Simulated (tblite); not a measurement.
## Molecular dynamics, with input and output: C$_{5}$H$_{3}$NS

- system: C$_{5}$H$_{3}$NS (3-cyanothiophene), SMILES N#Cc1ccsc1
- method: GFN2-xTB Langevin dynamics, gas phase (tblite 0.8.0)

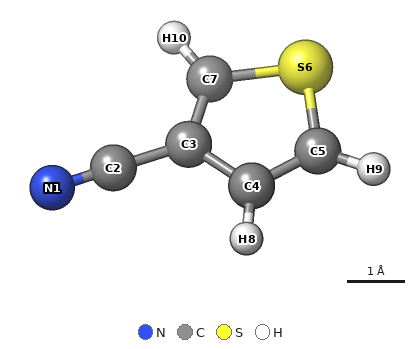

Figure 1. The structure as given in the input (ball-and-stick view, seen at a tilt; atoms are numbered from 1 in the order of the input). Bond lengths as drawn: C–C 1.35 to 1.42 Å, C–H 1.07 Å, C–N 1.15 Å and C–S 1.71 to 1.72 Å.

## Input file
```
{"job": {"dt": 1.5, "steps": 8000, "equilibration": 400, "friction": 0.005, "h_mass": 4.0, "temperature": 150, "xc": "GFN2-xTB", "basis": "xTB", "kind": "md"}, "charge": 0, "multiplicity": 1}
N      1.507014    -0.651595    -2.693935
C      1.010064    -0.360554    -1.702575
C      0.388877    -0.015679    -0.488349
C     -0.784643    -0.651668     0.009208
C     -1.177926    -0.134021     1.196143
S     -0.141289     1.130784     1.737558
C      0.842761     0.968235     0.348950
H     -1.289079    -1.448056    -0.507060
H     -2.020282    -0.416607     1.795342
H      1.700033     1.597777     0.214606
```

The first line tells a small driver script what to run in tblite; the rest is the geometry in Å.

Hardware: 1 CPU thread, shared host.

Launch command:
```bash
OMP_NUM_THREADS=1 python <driver script> task.json out
```

## What the program printed
```
t/fs     T/K   E - E0/eV
     0.0    137.1     0.0000
   525.0    143.6     0.1498
  1050.0    173.1     0.1478
  1575.0    105.5     0.1639
  2100.0     98.9     0.1849
  2625.0    151.7     0.2898
  3150.0    138.0     0.1679
  3675.0    191.1     0.1197
  4200.0    200.1     0.1149
  4725.0    105.3     0.1384
  5250.0    158.4     0.1153
  5775.0    230.3     0.0853
  6300.0    125.4     0.1518
  6825.0    187.4     0.1202
  7350.0    140.5     0.1169
  7875.0    165.6     0.1429
  8400.0    141.0     0.1441
  8925.0    188.5     0.1496
  9450.0    132.7     0.1747
  9975.0    167.1     0.2156
 10500.0    202.0     0.1824
 11025.0    178.8     0.1499
 11550.0    211.0     0.1771
 12075.0     91.4     0.1147
 12600.0    137.5     0.2103
```

## Trajectory as extended XYZ (Å, eV, eV/Å), 10 of the 25 frames kept, from step=0 to step=8400
```
10
Properties=species:S:1:pos:R:3:forces:R:3 step=0 time_fs=0.0 energy=-498.99944 temperature=137.1
N     1.5070   -0.6516   -2.6939   -0.0010   0.0020   0.0020
C     1.0101   -0.3606   -1.7026   -0.0010  -0.0020   0.0010
C     0.3889   -0.0157   -0.4883   -0.0010   0.0010   0.0010
C    -0.7846   -0.6517    0.0092   -0.0010  -0.0010   0.0000
C    -1.1779   -0.1340    1.1961   -0.0010   0.0000  -0.0010
S    -0.1413    1.1308    1.7376    0.0000  -0.0010  -0.0010
C     0.8428    0.9682    0.3490    0.0010   0.0020   0.0000
H    -1.2891   -1.4481   -0.5071   -0.0010  -0.0020  -0.0020
H    -2.0203   -0.4166    1.7953    0.0000   0.0000   0.0010
H     1.7000    1.5978    0.2146    0.0030   0.0010   0.0000
10
Properties=species:S:1:pos:R:3:forces:R:3 step=1050 time_fs=1575.0 energy=-498.83556 temperature=105.5
N     0.2500    1.1676   -3.1037   -0.2150   0.0410   0.2170
C    -0.1569    1.3994   -2.0550    0.0330   0.2560   0.2580
C    -0.5580    1.6623   -0.7187    1.2360   0.3620   0.0540
C    -1.7602    1.2245   -0.1234    0.1640  -0.8340  -0.5080
C    -1.7502    1.3837    1.2197    0.8660   0.6550  -1.0020
S    -0.3247    2.1864    1.7663   -0.3030   0.0780   0.5220
C     0.3113    2.2476    0.2070   -1.1980  -0.7790  -1.0450
H    -2.4565    0.6448   -0.7221   -0.1410   0.3690   0.4070
H    -2.5374    1.2228    1.8616   -1.1800  -0.4240   1.2230
H     1.2494    2.6762    0.0096    0.7380   0.2760  -0.1250
10
Properties=species:S:1:pos:R:3:forces:R:3 step=1750 time_fs=2625.0 energy=-498.70960 temperature=151.7
N     0.5734    0.7274   -2.6474   -1.5630   1.1650   1.6210
C    -0.0683    1.3124   -1.8656    2.0340  -0.6010  -1.7810
C    -0.7325    2.0252   -0.8513    1.4480   0.1530   0.1580
C    -1.9770    1.5164   -0.4546   -0.5750   0.1110   0.3520
C    -2.3864    2.1006    0.6985   -1.6520  -0.0870   0.6170
S    -1.2726    3.2698    1.3011    0.0910  -0.0350  -0.2490
C    -0.1839    2.9828    0.0031    0.3340  -0.0650  -0.7200
H    -2.4694    0.7713   -1.0675   -0.1330   0.1720   0.4370
H    -3.3731    1.9714    1.2234    1.3850   0.0980  -0.6060
H     0.7778    3.5576   -0.1028   -1.3680  -0.9110   0.1720
10
Properties=species:S:1:pos:R:3:forces:R:3 step=2800 time_fs=4200.0 energy=-498.88456 temperature=200.1
N    -0.6254    3.2220   -4.2398   -0.1700   0.1260   0.0270
C    -1.1662    3.5050   -3.2672    0.4650  -0.2650  -0.0560
C    -1.7740    3.7759   -2.0338   -0.2500  -0.0390   0.2220
C    -2.8623    2.9814   -1.5294    0.7180   1.1300   0.1970
C    -3.3458    3.5078   -0.3885   -0.4910   0.4340   0.7030
S    -2.4874    4.9310    0.1123   -0.1170  -0.0050   0.2690
C    -1.4408    4.8358   -1.2179    0.4650   0.2750  -1.1750
H    -3.2049    2.1143   -2.0086   -0.3870  -0.7450  -0.4350
H    -4.2159    3.2583    0.2164    0.4990  -0.1960  -0.3450
H    -0.6861    5.6006   -1.4922   -0.7320  -0.7140   0.5910
10
Properties=species:S:1:pos:R:3:forces:R:3 step=3850 time_fs=5775.0 energy=-498.91417 temperature=230.3
N    -0.7516    4.8750   -4.4013    0.0980  -0.1350   0.1010
C    -1.3156    4.7540   -3.4096   -0.1030   0.2950  -0.2820
C    -2.0963    4.6851   -2.2466   -0.2920  -1.0590  -0.1150
C    -2.8858    3.5331   -1.9024   -0.1830   0.9620   0.4550
C    -3.6122    3.7311   -0.7708    0.3740   0.1370  -0.1840
S    -3.2316    5.2625   -0.0367   -0.6530  -0.2150   0.0550
C    -2.2463    5.6888   -1.3481    0.6660   0.8250  -0.0020
H    -2.9474    2.6751   -2.5106   -0.0230  -0.6440  -0.4250
H    -4.3638    3.0829   -0.3531    0.2870   0.1120   0.1150
H    -1.7711    6.6597   -1.4356   -0.1710  -0.2780   0.2800
10
Properties=species:S:1:pos:R:3:forces:R:3 step=4550 time_fs=6825.0 energy=-498.87926 temperature=187.4
N    -1.2556    5.0302   -4.6881    1.0920  -0.2410  -2.3980
C    -1.6688    5.1398   -3.6454   -1.4130   0.4310   2.2710
C    -2.2424    5.2258   -2.3625    0.3530  -0.2110   0.7650
C    -2.0223    4.1930   -1.4052   -0.3880  -0.1440   0.6990
C    -2.5644    4.5062   -0.1806    0.2720  -0.0730  -1.4470
S    -3.3587    6.0275   -0.1749    0.1300  -0.1050   0.0410
C    -2.9294    6.2655   -1.7943    0.1810   0.0610  -0.6900
H    -1.5269    3.2655   -1.6758   -0.1040   0.2880   0.3250
H    -2.6168    3.9344    0.6956    0.1330  -0.6130   0.6900
H    -3.1787    7.1639   -2.2902   -0.2550   0.6070  -0.2570
10
Properties=species:S:1:pos:R:3:forces:R:3 step=5600 time_fs=8400.0 energy=-498.85531 temperature=141.0
N    -1.1753    6.6666   -4.5333   -0.0020   0.5310  -1.2550
C    -1.3321    6.2856   -3.4744    0.3380  -0.6470   1.5940
C    -1.4231    5.7314   -2.1774   -0.3590  -0.3880   0.6530
C    -1.9161    4.3890   -1.9568   -0.3150   0.9970   1.0860
C    -2.1263    4.1277   -0.6267    0.6080   0.0870  -1.1770
S    -1.5423    5.3775    0.3769   -0.0800   0.3510   0.0620
C    -1.1811    6.3715   -0.9755    0.4620   0.5090  -0.0680
H    -2.2158    3.7151   -2.7163   -0.0560  -0.2400  -0.5390
H    -2.5044    3.2232   -0.2168   -0.0770  -0.2520   0.2060
H    -0.7411    7.3635   -0.7424   -0.5180  -0.9480  -0.5620
10
Properties=species:S:1:pos:R:3:forces:R:3 step=6650 time_fs=9975.0 energy=-498.78389 temperature=167.1
N    -1.6691    6.9368   -3.5153   -0.8850   0.9320  -0.4310
C    -1.0402    6.0373   -3.2206    1.1290  -0.3300   0.2470
C    -0.2151    4.9941   -2.7732   -1.9160  -0.1450   0.2100
C    -0.8462    3.9357   -2.0557   -0.5900  -0.4250  -0.1750
C     0.0492    2.9874   -1.7222   -0.5140  -1.4160   0.4410
S     1.6632    3.3152   -2.2349   -0.5960   0.7980  -0.3580
C     1.0881    4.7963   -2.9788    1.5370  -0.3530   0.0260
H    -1.9330    3.8108   -1.9335    0.8200   0.3290   0.1030
H    -0.2614    2.0221   -1.2833    0.6990   0.7820  -0.1650
H     1.7158    5.4725   -3.5256    0.3170  -0.1730   0.1030
10
Properties=species:S:1:pos:R:3:forces:R:3 step=7350 time_fs=11025.0 energy=-498.84957 temperature=178.8
N    -1.3553    7.2258   -2.4723   -0.3320   0.5730   0.0300
C    -0.7175    6.2841   -2.5632    0.2820  -0.5820  -0.0320
C     0.0307    5.0891   -2.6458    0.0110   1.4480  -0.0660
C    -0.3835    3.8893   -2.0741   -0.2600  -1.4640  -0.1220
C     0.5122    2.8924   -2.3276   -0.2950  -0.7730   0.6150
S     1.9521    3.4385   -3.0933   -0.7660   0.5410  -0.1720
C     1.2488    5.0304   -3.2492    0.7180  -1.2690   0.5770
H    -1.3289    3.7361   -1.5739    0.1580   0.0590  -0.1120
H     0.3848    1.8372   -2.0508    0.2650   0.7570  -0.1660
H     1.9016    5.8000   -3.5377    0.2170   0.7110  -0.5510
10
Properties=species:S:1:pos:R:3:forces:R:3 step=8400 time_fs=12600.0 energy=-498.78912 temperature=137.5
N    -0.7628    7.1490   -4.4538    0.0420  -0.5120   0.1290
C    -0.3872    6.2030   -3.9164   -0.1650   0.5440  -0.1570
C     0.1777    5.1664   -3.1616    0.5630  -0.6420   0.0370
C    -0.1210    4.9064   -1.7981    0.2020   0.5190   0.1570
C     0.6903    3.9871   -1.2190    0.5250   0.2280  -0.5750
S     1.9225    3.4432   -2.3655   -0.8800  -0.1100   0.4570
C     1.2194    4.3824   -3.5942   -0.1250   0.4630  -0.8320
H    -0.8207    5.5885   -1.3644   -0.3980  -0.3700   0.6600
H     0.7406    3.6431   -0.1998   -0.0880   0.0770  -0.2520
H     1.5403    4.3937   -4.6283    0.3230  -0.1970   0.3780
```

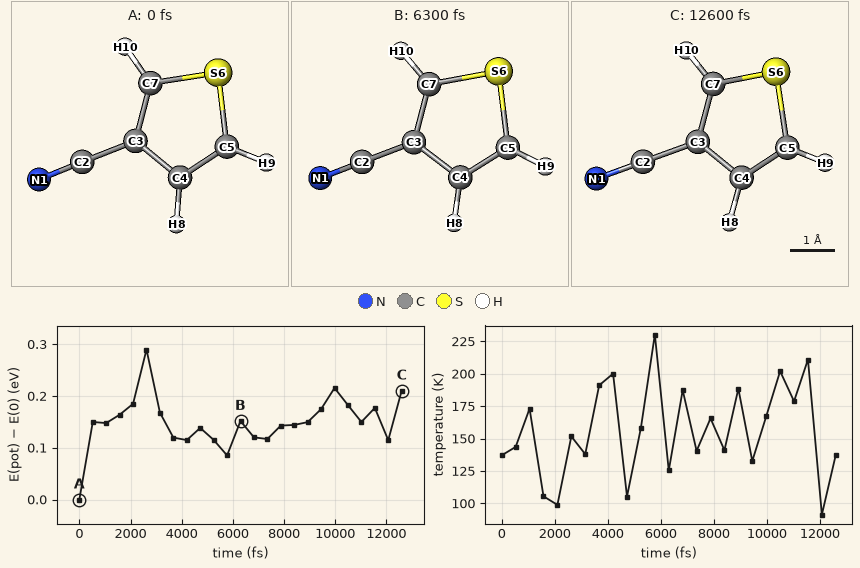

Figure 2. Frames of the molecular dynamics (ball-and-stick, seen at a tilt) above the curves, on which the letters mark them. The trajectory kept here has 25 frames over 12600 fs. The temperature starts at 137 K, ranges from 91 to 230 K and averages 159 K over the second half. The potential energy ends 0.210 eV above its first value. After an unweighted best fit of the last frame on the first, the root-mean-square displacement is 0.12 Å, and N1 has moved furthest (0.20 Å).

## Results in brief

| quantity | value |
| --- | --- |
| outcome | finished |
| mean temperature over the second half | 159 K |
| trajectory | 25 frames kept, 12600 fs |
| wall time | 41 s |
| peak memory | 0.36 GiB |

Hardware used: one thread of Arm Neoverse V1. The machine was shared with other jobs.
